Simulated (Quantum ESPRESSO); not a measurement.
# two Cr on Al sites of AlN, 3.07 Å apart: parallel and opposed starts

Aim: find out which collinear order of two Cr on Al sites of AlN, 3.07 Å apart costs least.

Calculated with Quantum ESPRESSO 7.5; PBE; plane waves with GBRV 1.5 PBE potentials, no spin-orbit coupling.

## (1) Set-up

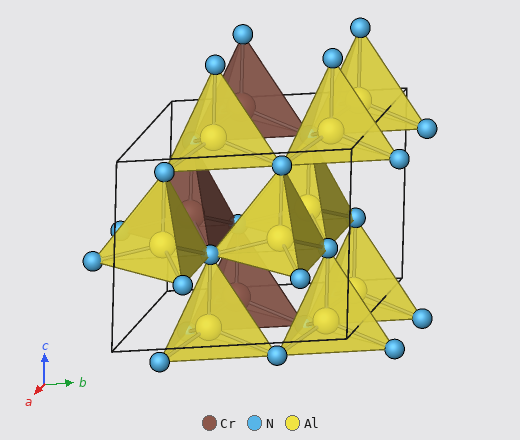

The starting structure, seen slightly off an axis (chromium brown, nitrogen blue, aluminium yellow). Some periodic images of atoms are drawn too.

The cell holds 16 atoms: 2 Cr, 8 N and 6 Al. Its edges and angles: a = 6.224 Å, b = 6.224 Å, c = 4.982 Å, α = 90.0°, β = 90.0°, γ = 120.0°. It derives from AlN.

The lattice constants of the host were typed from memory of published values.

## (2) Run 1, typed as ferro ++

The signs are those of the starting moments on the seeded atoms, the atoms that are given a moment.

Input file pw.in:

```
&CONTROL
  calculation = 'scf'
  prefix = 'pwscf'
  outdir = './tmp'
  pseudo_dir = './pseudo'
  disk_io = 'nowf'
/
&SYSTEM
  ibrav = 0
  celldm(1) = 8
  nat = 16
  ntyp = 3
  ecutwfc = 40
  ecutrho = 280
  nbnd = 64
  occupations = 'smearing'
  smearing = 'fd'
  degauss = 0.00367493
  nspin = 2
  starting_magnetization(1) = 0.2857
  starting_magnetization(2) = 0
  starting_magnetization(3) = 0
/
&ELECTRONS
  conv_thr = 3.2d-08
  electron_maxstep = 150
  mixing_beta = 0.3
/
ATOMIC_SPECIES
Cr     51.9961 cr_pbe_v1.5.uspp.F.UPF
N      14.0070 n_pbe_v1.2.uspp.F.UPF
Al     26.9815 al_pbe_v1.uspp.F.UPF
CELL_PARAMETERS alat
   1.4702069249588    0.0000000000000    0.0000000000000
  -0.7351034624794    1.2732365191053    0.0000000000000
   0.0000000000000    0.0000000000000    1.1768269441107
ATOMIC_POSITIONS crystal
Cr      0.1666666700    0.3333333300    0.0000000000
Cr      0.3333333300    0.1666666700    0.5000000000
N       0.1666666700    0.3333333300    0.3820000000
N       0.3333333300    0.1666666700    0.8820000000
Al      0.1666666700    0.8333333300    0.0000000000
Al      0.3333333300    0.6666666700    0.5000000000
N       0.1666666700    0.8333333300    0.3820000000
N       0.3333333300    0.6666666700    0.8820000000
Al      0.6666666700    0.3333333300    0.0000000000
Al      0.8333333300    0.1666666700    0.5000000000
N       0.6666666700    0.3333333300    0.3820000000
N       0.8333333300    0.1666666700    0.8820000000
Al      0.6666666700    0.8333333300    0.0000000000
Al      0.8333333300    0.6666666700    0.5000000000
N       0.6666666700    0.8333333300    0.3820000000
N       0.8333333300    0.6666666700    0.8820000000
K_POINTS automatic
5 5 5 0 0 0
```

Run with:

```bash
> OMP_NUM_THREADS=1 mpirun -n 4 pw.x -nk 4 -in pw.in > pw.out
```

Log:

```text
Program PWSCF v.7.5 starts

     Message from routine setup:
     using ibrav=0 with symmetry is DISCOURAGED, use correct ibrav instead

     K-points division:     npool     =       4
     Subspace diagonalization in iterative solution of the eigenvalue problem:

     G-vector sticks info
     --------------------
     sticks:   dense  smooth     PW     G-vecs:    dense   smooth      PW
     Sum        2677    1519    433                89175    38515    5817

     Using Slab Decomposition

     bravais-lattice index     =            0
     lattice parameter (alat)  =       8.0000  a.u.
     unit-cell volume          =    1127.8987 (a.u.)^3
     number of atoms/cell      =           16
     number of atomic types    =            3
     number of electrons       =        86.00
     number of Kohn-Sham states=           64
     kinetic-energy cutoff     =      40.0000  Ry
     charge density cutoff     =     280.0000  Ry
     scf convergence threshold =      3.2E-08
     mixing beta               =       0.3000
     number of iterations used =            8  plain     mixing
     Exchange-correlation= SLA  PW   PBE  PBE
                           (   1   4   3   4   0   0   0)

     celldm(1)=   8.000000  celldm(2)=   0.000000  celldm(3)=   0.000000
     celldm(4)=   0.000000  celldm(5)=   0.000000  celldm(6)=   0.000000

     crystal axes: (cart. coord. in units of alat)
               a(1) = (   1.470207   0.000000   0.000000 )
               a(2) = (  -0.735103   1.273237   0.000000 )
               a(3) = (   0.000000   0.000000   1.176827 )

     reciprocal axes: (cart. coord. in units 2 pi/alat)
               b(1) = (  0.680176  0.392700 -0.000000 )
               b(2) = (  0.000000  0.785400  0.000000 )
               b(3) = (  0.000000 -0.000000  0.849743 )

     PseudoPot. # 1 for Cr read from file:
     cr_pbe_v1.5.uspp.F.UPF
     Pseudo is Ultrasoft + core correction, Zval = 14.0
     Generated by new atomic code, or converted to UPF format
     Using radial grid of  857 points,  6 beta functions with:
                l(1) =   0
                l(2) =   0
                l(3) =   1
                l(4) =   1
                l(5) =   2
                l(6) =   2
     Q(r) pseudized with  8 coefficients,  rinner =    0.950   0.950   0.950
                                                       0.950   0.950

     PseudoPot. # 2 for N  read from file:
     n_pbe_v1.2.uspp.F.UPF
     Pseudo is Ultrasoft + core correction, Zval =  5.0
     Generated by new atomic code, or converted to UPF format
     Using radial grid of  729 points,  4 beta functions with:
                l(1) =   0
                l(2) =   0
                l(3) =   1
                l(4) =   1
     Q(r) pseudized with  8 coefficients,  rinner =    0.900   0.900   0.900

     PseudoPot. # 3 for Al read from file:
     al_pbe_v1.uspp.F.UPF
     Pseudo is Ultrasoft + core correction, Zval =  3.0
     Generated by new atomic code, or converted to UPF format
     Using radial grid of  893 points,  3 beta functions with:
                l(1) =   0
                l(2) =   1
                l(3) =   2
     Q(r) pseudized with  8 coefficients,  rinner =    0.900   0.900   0.900
                                                       0.900   0.900

     atomic species   valence    mass     pseudopotential
     Cr               14.00    51.99610     Cr( 1.00)
     N                 5.00    14.00700     N ( 1.00)
     Al                3.00    26.98150     Al( 1.00)

     Starting magnetic structure
     atomic species   magnetization
     Cr              0.286
     N               0.000
     Al              0.000

      4 Sym. Ops. (no inversion) found ( 3 have fractional translation)

   Cartesian axes

     site n.     atom                  positions (alat units)
         1        Cr     tau(   1) = (   0.0000000   0.4244122   0.0000000  )
         2        Cr     tau(   2) = (   0.3675517   0.2122061   0.5884135  )
         3        N      tau(   3) = (   0.0000000   0.4244122   0.4495479  )
         4        N      tau(   4) = (   0.3675517   0.2122061   1.0379614  )
         5        Al     tau(   5) = (  -0.3675517   1.0610304   0.0000000  )
         6        Al     tau(   6) = (  -0.0000000   0.8488244   0.5884135  )
         7        N      tau(   7) = (  -0.3675517   1.0610304   0.4495479  )
         8        N      tau(   8) = (  -0.0000000   0.8488244   1.0379614  )
         9        Al     tau(   9) = (   0.7351035   0.4244122   0.0000000  )
        10        Al     tau(  10) = (   1.1026552   0.2122061   0.5884135  )
        11        N      tau(  11) = (   0.7351035   0.4244122   0.4495479  )
        12        N      tau(  12) = (   1.1026552   0.2122061   1.0379614  )
        13        Al     tau(  13) = (   0.3675517   1.0610304   0.0000000  )
        14        Al     tau(  14) = (   0.7351035   0.8488244   0.5884135  )
        15        N      tau(  15) = (   0.3675517   1.0610304   0.4495479  )
        16        N      tau(  16) = (   0.7351035   0.8488244   1.0379614  )

     number of k points=    27  Fermi-Dirac smearing, width (Ry)=  0.0037
                       cart. coord. in units 2pi/alat
        k(    1) = (   0.0000000   0.0000000   0.0000000), wk =   0.0080000
        k(    2) = (   0.0000000   0.0000000   0.1699485), wk =   0.0160000
        k(    3) = (   0.0000000   0.0000000   0.3398970), wk =   0.0160000
        k(    4) = (   0.0000000   0.1570800   0.0000000), wk =   0.0320000
        k(    5) = (   0.0000000   0.1570800   0.1699485), wk =   0.0640000
        [... 22 further k-points ...]

     Dense  grid:    89175 G-vectors     FFT dimensions: (  64,  64,  54)

     Smooth grid:    38515 G-vectors     FFT dimensions: (  48,  48,  40)

     Check: negative core charge=   -0.000002
     Generating pointlists ...
     new r_m :   0.1842 (alat units)  1.4736 (a.u.) for type    1
     new r_m :   0.1842 (alat units)  1.4736 (a.u.) for type    2
     new r_m :   0.1842 (alat units)  1.4736 (a.u.) for type    3

     Initial potential from superposition of free atoms

     starting charge      83.9851, renormalised to      86.0000

     negative rho (up, down):  1.119E-03 5.855E-04
     Starting wfcs are   76 randomized atomic wfcs

     Self-consistent Calculation

     iteration #  1     ecut=    40.00 Ry     beta= 0.30
     Davidson diagonalization with overlap
     ethr =  1.00E-02,  avg # of iterations =  3.6

     negative rho (up, down):  0.000E+00 2.819E-03

     total energy              =    -552.94393475 Ry
     estimated scf accuracy    <       3.83451464 Ry

     total magnetization       =     6.00 Bohr mag/cell
     absolute magnetization    =     6.26 Bohr mag/cell

     iteration #  2     ecut=    40.00 Ry     beta= 0.30
     Davidson diagonalization with overlap
     ethr =  4.46E-03,  avg # of iterations =  2.0

     negative rho (up, down):  0.000E+00 3.981E-03

     total energy              =    -553.36960506 Ry
     estimated scf accuracy    <       0.54310340 Ry

     total magnetization       =     6.00 Bohr mag/cell
     absolute magnetization    =     6.52 Bohr mag/cell

     iteration #  3     ecut=    40.00 Ry     beta= 0.30
     Davidson diagonalization with overlap
     ethr =  6.32E-04,  avg # of iterations =  3.9

     negative rho (up, down):  0.000E+00 5.034E-03

     total energy              =    -553.46350667 Ry
     estimated scf accuracy    <       0.24259974 Ry

     total magnetization       =     6.00 Bohr mag/cell
     absolute magnetization    =     6.37 Bohr mag/cell

     [... further iterations left out ...]

     iteration #  9     ecut=    40.00 Ry     beta= 0.30
     Davidson diagonalization with overlap
     ethr =  2.51E-08,  avg # of iterations =  2.0

     negative rho (up, down):  0.000E+00 7.240E-03

     total energy              =    -553.50111718 Ry
     estimated scf accuracy    <       0.00000342 Ry

     total magnetization       =     6.00 Bohr mag/cell
     absolute magnetization    =     6.40 Bohr mag/cell

     iteration # 10     ecut=    40.00 Ry     beta= 0.30
     Davidson diagonalization with overlap
     ethr =  3.97E-09,  avg # of iterations =  2.3

     negative rho (up, down):  0.000E+00 7.234E-03

     total energy              =    -553.50111881 Ry
     estimated scf accuracy    <       0.00000086 Ry

     total magnetization       =     6.00 Bohr mag/cell
     absolute magnetization    =     6.40 Bohr mag/cell

     iteration # 11     ecut=    40.00 Ry     beta= 0.30
     Davidson diagonalization with overlap
     ethr =  1.00E-09,  avg # of iterations =  2.0

     negative rho (up, down):  0.000E+00 7.233E-03

     total energy              =    -553.50111934 Ry
     estimated scf accuracy    <       0.00000012 Ry

     total magnetization       =     6.00 Bohr mag/cell
     absolute magnetization    =     6.39 Bohr mag/cell

     iteration # 12     ecut=    40.00 Ry     beta= 0.30
     Davidson diagonalization with overlap
     ethr =  1.44E-10,  avg # of iterations =  1.8

     negative rho (up, down):  0.000E+00 7.232E-03

     Magnetic moment per site  (integrated on atomic sphere of radius R)
     atom   1 (R=0.184)  charge= 10.7369  magn=  2.1334
     atom   2 (R=0.184)  charge= 10.7369  magn=  2.1334
     atom   3 (R=0.184)  charge=  4.1538  magn= -0.0407
     atom   4 (R=0.184)  charge=  4.1538  magn= -0.0407
     atom   5 (R=0.184)  charge=  0.4626  magn=  0.0131
     atom   6 (R=0.184)  charge=  0.4626  magn=  0.0131
     atom   7 (R=0.184)  charge=  4.1708  magn=  0.0102
     atom   8 (R=0.184)  charge=  4.1708  magn=  0.0102
     atom   9 (R=0.184)  charge=  0.4626  magn=  0.0131
     atom  10 (R=0.184)  charge=  0.4626  magn=  0.0131
     atom  11 (R=0.184)  charge=  4.1708  magn=  0.0102
     atom  12 (R=0.184)  charge=  4.1708  magn=  0.0102
     atom  13 (R=0.184)  charge=  0.4638  magn=  0.0093
     atom  14 (R=0.184)  charge=  0.4638  magn=  0.0093
     atom  15 (R=0.184)  charge=  4.1796  magn=  0.0074
     atom  16 (R=0.184)  charge=  4.1796  magn=  0.0074

     End of self-consistent calculation

     [... lines left out ...]
     the Fermi energy is    11.1783 ev

!    total energy              =    -553.50111964 Ry
     estimated scf accuracy    <       0.00000002 Ry
     smearing contrib. (-TS)   =      -0.00249669 Ry
     internal energy E=F+TS    =    -553.49862295 Ry

     The total energy is F=E-TS. E is the sum of the following terms:
     one-electron contribution =    -285.38146007 Ry
     hartree contribution      =     189.89491660 Ry
     xc contribution           =    -115.46470934 Ry
     ewald contribution        =    -342.54737013 Ry

     total magnetization       =     6.00 Bohr mag/cell
     absolute magnetization    =     6.39 Bohr mag/cell

     convergence has been achieved in  12 iterations

=------------------------------------------------------------------------------=
   JOB DONE.
=------------------------------------------------------------------------------=
```

It took 80 s on 4 MPI ranks of Intel Xeon Platinum 8488C (Sapphire Rapids), shared host; peak memory 1.1 GiB; 5.3 min of CPU time.

Spin moment in the atom's sphere by atom:

```
atom  spin moment in the atom's sphere (μB)
 Cr1                                   2.13
 Cr2                                   2.13
  N3                                  -0.04
  N4                                  -0.04
 Al5                                   0.01
 Al6                                   0.01
  N7                                   0.01
  N8                                   0.01
 Al9                                   0.01
Al10                                   0.01
 N11                                   0.01
 N12                                   0.01
Al13                                   0.01
Al14                                   0.01
 N15                                   0.01
 N16                                   0.01
```

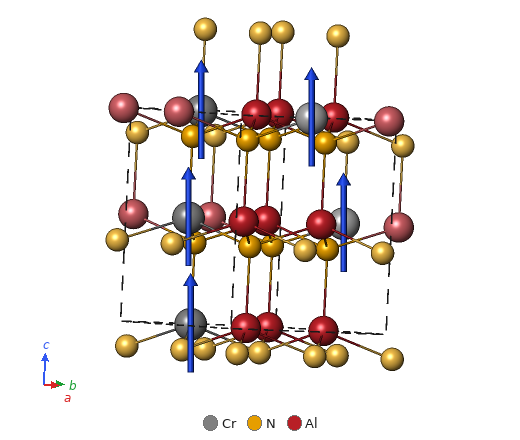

Spin moment in the atom's sphere as arrows, the longest 2.13 μB. Up and down stand for the sign. Arrows give size and sign along the axis of quantisation, drawn up and down the page. Some periodic images of atoms are drawn too.

This step gave:

```
smearing term TS       : 0.03397 eV
magnetization          : 5.997 μB
absolute magnetization : 6.394 μB
final state            : ferromagnetic
```

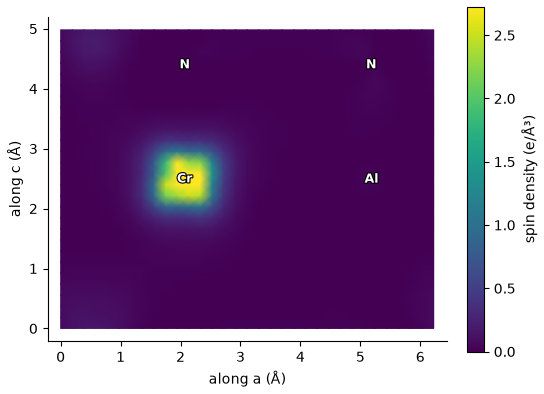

Spin density in the ac plane at fractional y = 0.167, with atoms of Cr and N and Al within 0.2 Å of it.

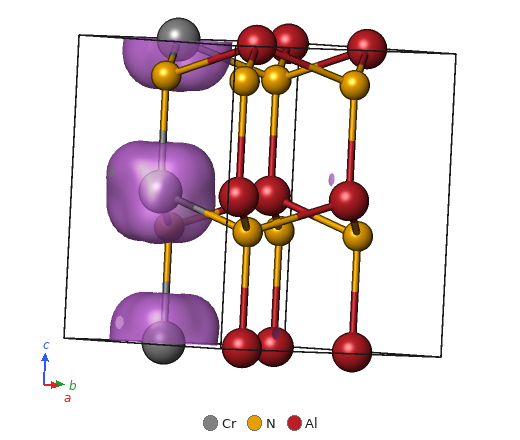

Surface of spin density = 0.16 e/Å³, which holds about 70 % of the integral of its size.

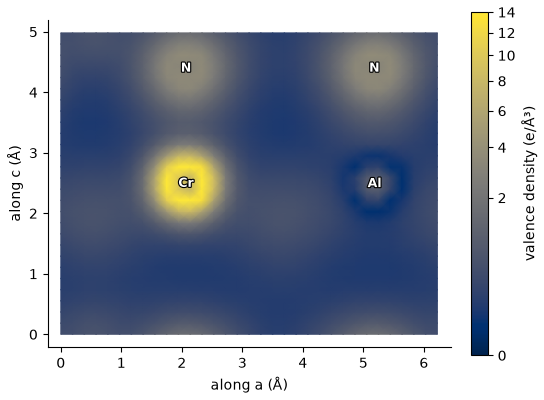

Valence density in the ac plane at fractional y = 0.167, with atoms of Cr and N and Al within 0.2 Å of it. It is the smooth field of the valence electrons, not physical close to the nuclei. The colour scale is stretched toward low values.

(Part 1 of 2 ends here.)

[Logs and program files are shortened in this print: banners, set-up blocks, solver, clock and traceback lines can be left out without a mark of their own.]

[Logs are printed without paths, hosts, clocks, repeated set-up lines and the standing remarks that a program may print on its own settings, such as how far it seeks lower states.]

[Hosts, paths, dates, database ids (printed as entryN), source tags and the programs' standing remarks are cut or masked in the printed files.]

[Where a cell is said to come from a database of computed structures, the database is the Materials Project.]
